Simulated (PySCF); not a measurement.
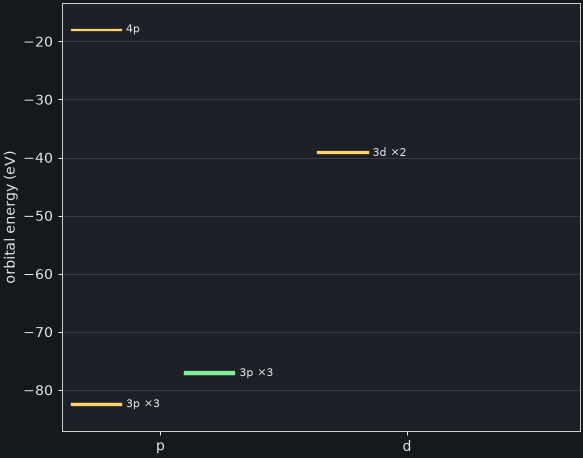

Fig. 1: Orbital energies of the mean field, from the top down to −82.6 eV, by angular momentum, α spin at the left of each column and β at the right; ×n counts the orbitals under one label. Empty levels that the record names by l alone aren't drawn. The highest filled orbital is 4p α at −18.0 eV, the lowest empty one d α at −18.4 eV.

# Atomic calculation for V²⁺

System: V²⁺, configuration 1s2 2s2 2p6 3s2 3p6 3d2 4p1, multiplicity 4.
Method: unrestricted HF, aug-cc-pVDZ, non-relativistic, point nucleus (PySCF).

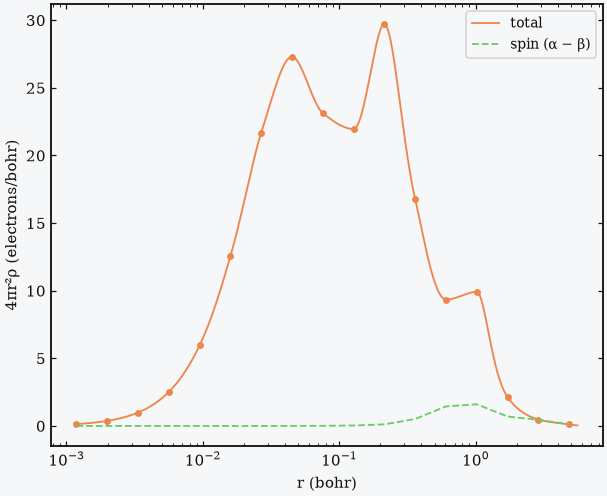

Fig. 2: Spherically averaged radial density 4πr²ρ of the mean field and its spin part; markers are the stored points, which are sparse, and the line is a monotone interpolation between them. The largest stored value is 29.7 electrons/bohr at r = 0.21 bohr. Root-mean-square radii of the shells: 2p 0.304, 2s 0.335, 3s 1.01, 3p 1.10, 3d 1.29, 4p 3.47 bohr.

Input and output of the run follow.

**Input file**
```python
from pyscf import gto, scf, dft, mp, cc
import basis_set_exchange as bse
mol = gto.M(atom="V 0 0 0", charge=2, spin=3, symmetry="D2h",
            basis=gto.basis.parse(bse.get_basis("aug-cc-pVDZ", elements=["V"], fmt="nwchem")))
mf = scf.UHF(mol)
mf.irrep_nelec = {'Ag': (4, 3), 'B1g': (1, 0), 'B1u': (2, 2), 'B2u': (3, 2), 'B3u': (2, 2)}
mf.kernel()
```

The script is an equivalent of what the driver set up; the driver started from orbitals of its own, so the log can be shorter than this script's would be, and it computed the properties (radii, ⟨L²⟩, response) afterwards. It held the occupations shell by shell, which the script's counts by irreducible representation don't always enforce.

**Output (extracts)**
```
damping factor = 0
level_shift factor = 0
DIIS = <class 'pyscf.scf.diis.CDIIS'>
diis_start_cycle = 1
diis_space = 10
diis_damp = 0
SCF conv_tol = 1e-09
SCF conv_tol_grad = None
number electrons alpha = 12  beta = 9
cycle= 1 E= -941.789606553974  delta_E= -0.00579  |g|= 0.022  |ddm|= 0.0623
cycle= 2 E= -941.789760247567  delta_E= -0.000154  |g|= 0.0044  |ddm|= 0.0123
cycle= 3 E= -941.789784134755  delta_E= -2.39e-05  |g|= 0.00257  |ddm|= 0.00678
cycle= 4 E= -941.789831165967  delta_E= -4.7e-05  |g|= 0.00183  |ddm|= 0.0167
cycle= 5 E= -941.789875857243  delta_E= -4.47e-05  |g|= 0.000579  |ddm|= 0.0305
cycle= 6 E= -941.789878441894  delta_E= -2.58e-06  |g|= 0.00013  |ddm|= 0.00725
cycle= 7 E= -941.789878523333  delta_E= -8.14e-08  |g|= 2.22e-05  |ddm|= 0.00138
cycle= 8 E= -941.789878524245  delta_E= -9.12e-10  |g|= 3.18e-06  |ddm|= 0.000183
converged SCF energy = -941.789878524245  <S^2> = 3.7522679  2S+1 = 4.0011338
```

**Results in brief**

- outcome: converged
- total energy: −941.789879 hartree
- kinetic energy: 940.605510 hartree
- −E/T (1 by the virial theorem at the basis-set limit): 1.0013
- ⟨S²⟩: 3.752
- ⟨L²⟩: 14.01
- SCF iterations: 8
- hardware: 1 CPU thread, shared host
- CPU time: 3.2 s (integrals apart)

**Notes**

The driver held the occupations shell by shell, and empty d levels lie below the filled 4p. This is not the ground configuration of the species. ⟨L²⟩ departs from that of the intended term, so the determinant mixes terms. To bear in mind: unstable response matrix: no polarizability.
